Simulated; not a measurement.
# CH2NP (SMILES NC#P): levels of theory compared

Aim: a comparison of 6 runs (HF/STO-3G, CAM-B3LYP/STO-3G, revPBE/STO-3G, wB97M-V/STO-3G, UCCSD(T)/STO-3G, FCI/STO-3G) of CH2NP. 

The results are computed with an electronic-structure code.

79 further runs of the same task are left out: 14 that didn't finish, 65 set aside as unsound or not needed.

## (1) The structure to begin with

The species is CH2NP (5 atoms), meant as a singlet with charge 0. SMILES: `NC#P`. The P3–C2 distance was set to 2.337 Å, away from the relaxed value.

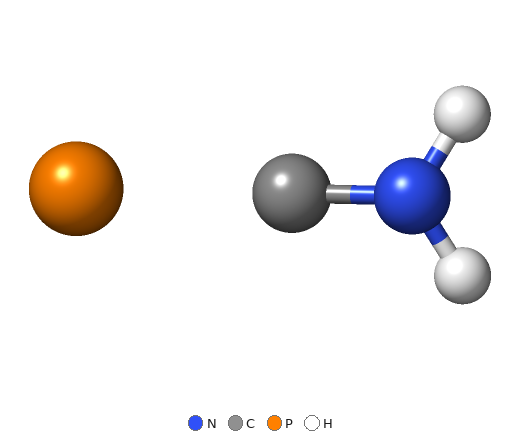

Viewed from a chosen angle; nitrogen blue, carbon grey, phosphorus orange, hydrogen white.

## (2) The energy at HF/STO-3G (run 1)

input.yaml reads:

```yaml
basis:
  gaussian:
    orbitals: STO-3G
crystal:
  periodic: [false, false, false]
  atoms:
    - {symbol: "N", position_ang: [-0.664337, 1.036295, -0.729346]}
    - {symbol: C, position_ang: [-0.020527, 0.077695, -0.081376]}
    - {symbol: P, position_ang: [1.223400, -1.594860, 0.975620]}
    - {symbol: H, position_ang: [-1.460937, 0.771155, -1.291356]}
    - {symbol: H, position_ang: [-0.736177, 1.939815, -0.282896]}
hamiltonian:
  xc: hf
accuracy: high
```

Command:

```sh
$ dft run input.yaml --threads 1 --pin off --max-ram 2610MiB --events-out events.jsonl --progress --plain --runs-dir runs
```

The program printed:

```text
Warning: RAYON_NUM_THREADS=1 ignored (pool sized by the plan → 1); use --threads N
Functional definition: HF
  name "HF"
  exchange = exact_x
  correlation = 0
357 factors; integrals over basis functions are off by at most 1.4e-8 eV
mean field evaluation 1: about -11661.9825 eV, gradient 3.4e1 eV
mean field evaluation 2: about -11662.0337 eV, gradient 3.4e1 eV
mean field evaluation 4: about -11667.7331 eV, gradient 1.1e1 eV
mean field evaluation 8: about -11669.3969 eV, gradient 3.8e0 eV
mean field evaluation 16: about -11669.5202 eV, gradient 1.7e-8 eV
mean field evaluation 32: about -11668.3207 eV, gradient 1.5e0 eV
mean field evaluation 64: about -11664.8399 eV, gradient 1.3e0 eV
mean field evaluation 96: about -11666.1846 eV, gradient 9.5e0 eV
mean field -11669.52022368 eV, -428.8469583355 hartree, gradient 3.4e-8 eV, S^2 0.000000; 0 other end points of the search recorded, 0 dependent functions left out
reference -11669.52022368 eV, -428.8469583355 hartree; 15, 15 occupied and 6, 6 virtual orbitals, 357 factors
Total energy: -11669.52022368 eV, -428.8469583355 hartree
```

It took 0.14 s on 1 thread of Arm Neoverse V2, shared host.

## (3) A single-point energy at CAM-B3LYP/STO-3G (run 2)

input.yaml: that of step 2 with these lines changed.

```diff
@@ -1,4 +1 @@
-basis:
-  gaussian:
-    orbitals: STO-3G
 crystal:
@@ -11,4 +8,7 @@
     - {symbol: H, position_ang: [-0.736177, 1.939815, -0.282896]}
+basis:
+  gaussian:
+    orbitals: STO-3G
 hamiltonian:
-  xc: hf
+  xc: {name: CAM-B3LYP}
 accuracy: high
```

Command:

```sh
$ dft run input.yaml --threads 1 --pin off --max-ram 2610MiB --events-out events.jsonl --progress --plain --runs-dir runs
```

The program printed:

```text
Warning: RAYON_NUM_THREADS=1 ignored (pool sized by the plan → 1); use --threads N
Functional definition: CAM-B3LYP
  name "CAM-B3LYP"
  parameter alpha = 0.19
  parameter beta = 0.46
  parameter omega = 0.33/bohr
  parameter ac = 0.81
  exchange = (1 - alpha - beta)*b88_x + beta*b88_x_sr(omega) + alpha*exact_x + beta*exact_x_lr(omega)
  correlation = (1 - ac)*vwn5_c + ac*lyp_c
357 factors; integrals over basis functions are off by at most 1.4e-8 eV
163 factors; integrals over basis functions are off by at most 7.3e-10 eV
mean field evaluation 1: about -11696.9613 eV, gradient 1.8e1 eV
mean field evaluation 2: about -11671.2457 eV, gradient 8.1e1 eV
mean field evaluation 4: about -11698.6611 eV, gradient 4.4e0 eV
mean field evaluation 8: about -11698.7755 eV, gradient 3.2e-2 eV
mean field evaluation 16: about -11698.7387 eV, gradient 1.2e-4 eV
mean field evaluation 32: about -11697.3786 eV, gradient 1.0e1 eV
mean field -11698.73865375 eV, -429.9207158355 hartree, gradient 4.3e-8 eV, S^2 0.000000; 2 other end points of the search recorded, 0 dependent functions left out
reference -11698.73866801 eV, -429.9207163594 hartree; 15, 15 occupied and 6, 6 virtual orbitals, 357 factors
Total energy: -11698.73866801 eV, -429.9207163594 hartree
```

Run time: 1.4 s. Hardware: 1 thread of Arm Neoverse V2, shared host; peak memory 0.095 GiB.

Runs 3 to 5 aren't shown in full; the table further down has their settings and results.

## (4) The energy at FCI/STO-3G (run 6)

molecule.yaml reads:

```yaml
basis:
  gaussian: {orbitals: STO-3G}
crystal:
  periodic: [false, false, false]
  atoms:
    - {symbol: N, position_ang: [-0.664337, 1.036295, -0.729346]}
    - {symbol: C, position_ang: [-0.020527, 0.077695, -0.081376]}
    - {symbol: P, position_ang: [1.223400, -1.594860, 0.975620]}
    - {symbol: H, position_ang: [-1.460937, 0.771155, -1.291356]}
    - {symbol: H, position_ang: [-0.736177, 1.939815, -0.282896]}
correlation: {method: fci, frozen_orbitals: {C: 1, H: 0, "N": 1, P: 5}}
accuracy: high
```

Command:

```sh
$ dft run molecule.yaml --threads 1 --pin off --max-ram 2610MiB --events-out events.jsonl --progress --plain --runs-dir runs
```

The program printed:

```text
Warning: RAYON_NUM_THREADS=1 ignored (pool sized by the plan → 1); use --threads N
Functional definition: HF
  name "HF"
  exchange = exact_x
  correlation = 0
357 factors; integrals over basis functions are off by at most 1.4e-8 eV
mean field evaluation 1: about -11661.9825 eV, gradient 3.4e1 eV
mean field evaluation 2: about -11662.0337 eV, gradient 3.4e1 eV
mean field evaluation 4: about -11667.7331 eV, gradient 1.1e1 eV
mean field evaluation 8: about -11669.3969 eV, gradient 3.8e0 eV
mean field evaluation 16: about -11669.5202 eV, gradient 1.7e-8 eV
mean field evaluation 32: about -11667.3231 eV, gradient 1.8e-1 eV
mean field evaluation 64: about -11661.9805 eV, gradient 3.4e1 eV
mean field -11669.52022368 eV, -428.8469583355 hartree, gradient 3.4e-8 eV, S^2 0.000000; 7 other end points of the search recorded, 0 dependent functions left out; unrestricted orbitals would lower it
unrestricted determinant -11672.61539778 eV, -428.9607038854 hartree, S^2 1.6843
7 core orbitals not correlated: weight in the atoms' cores, before any rotation towards them, 1.000 or more for the frozen orbitals, at most 0.000 for the correlated occupied ones
reference -11669.52022368 eV, -428.8469583355 hartree; 8, 8 occupied and 6, 6 virtual orbitals, 357 factors
state -11676.99233215 eV, -429.1215532568 hartree
Total energy: -11676.99233215 eV, -429.1215532568 hartree
```

Wall time 95 s (1 thread of Arm Neoverse V2, shared host); peak memory 0.76 GiB.

## (5) The series

```
run             level  frozen core orbitals  energy (Eh)  wall time
  1         HF/STO-3G                     –  -428.846958     0.14 s
  2  CAM-B3LYP/STO-3G                     –  -429.920716      1.4 s
  3     revPBE/STO-3G                     –  -429.955939      1.3 s
  4    wB97M-V/STO-3G                     –  -430.020928       17 s
  5   UCCSD(T)/STO-3G                     7  -429.111994      0.7 s
  6        FCI/STO-3G                     7  -429.121553       95 s
```

## (6) What came out

| quantity | value |
| --- | --- |
| run 6: total energy | -429.12155 Eh |
| run 6: correlation energy (7 core orbitals frozen) | -274.6 mEh |

In words: Against full CI in this basis: HF +274.6 mEh; UCCSD(T) +9.6 mEh. Totals of different functionals can't be ranked against each other. In runs 1, 2, 3, 4, 5, 6 the basis is minimal, so the values are rough. Spin contamination of the reference: run 5 ⟨S²⟩ = 2.47. Where it is this large, the reference is a mixture of spin states, and values that rest on it are in doubt. All runs together took 1.9 min, the longest 95 s.
